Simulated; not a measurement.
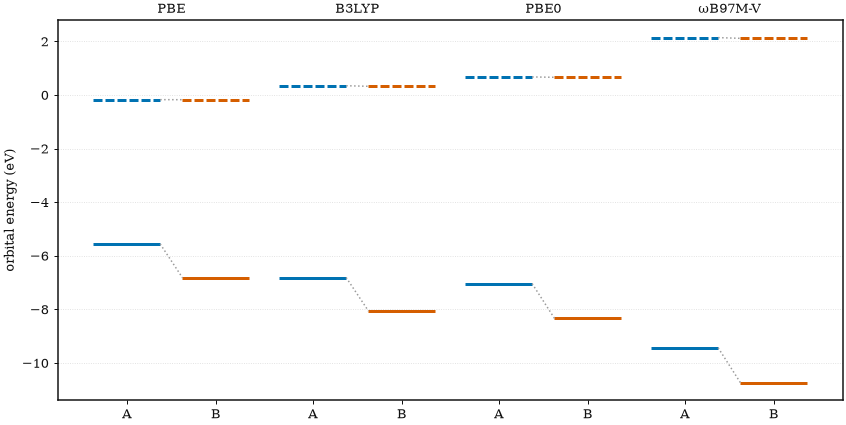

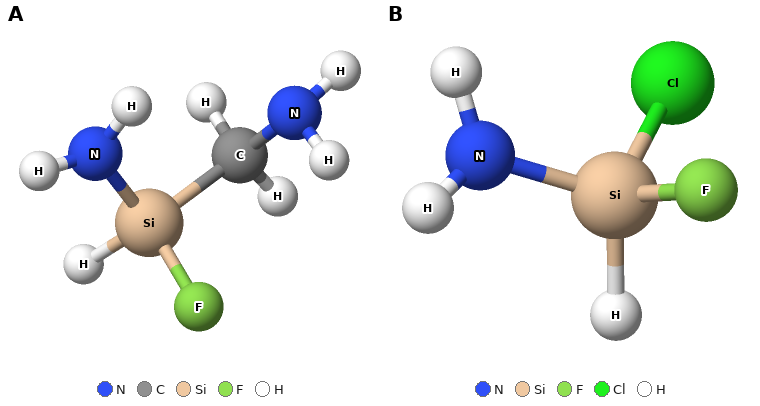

One change: A, CH₇FN₂Si (SMILES NC[Si@H](N)F), becomes B, SiNH₃ClF (SMILES N[Si@H](F)Cl). CH₄N (bound through C) on Si is replaced by Cl. HOMO (solid) and LUMO (dashed) computed in def2-TZVPP at PBE0-D4/def2-TZVP geometries, both minima by their frequencies, gas phase. Empty levels above zero depend strongly on the basis.

Question: What does the change do to HOMO and LUMO?

Answer: PBE: the HOMO falls by 1.26 eV, the LUMO hardly moves, and the separation goes from 5.38 to 6.65 eV. B3LYP: the HOMO falls by 1.25 eV, the LUMO falls by 0.02 eV, and the separation goes from 7.16 to 8.39 eV. PBE0: the HOMO falls by 1.30 eV, the LUMO hardly moves, and the separation goes from 7.71 to 9.00 eV. ωB97M-V: the HOMO falls by 1.31 eV, the LUMO falls by 0.03 eV, and the separation goes from 11.57 to 12.85 eV.

Question: Do the functionals agree on the effect?

Answer: They agree on the direction for both levels; the HOMO shift lies between −1.31 and −1.25 eV and the LUMO shift between −0.03 and 0.00 eV, while the separations themselves differ by up to 6.2 eV between functionals.

Known limits of this run: one conformer of each flexible molecule.
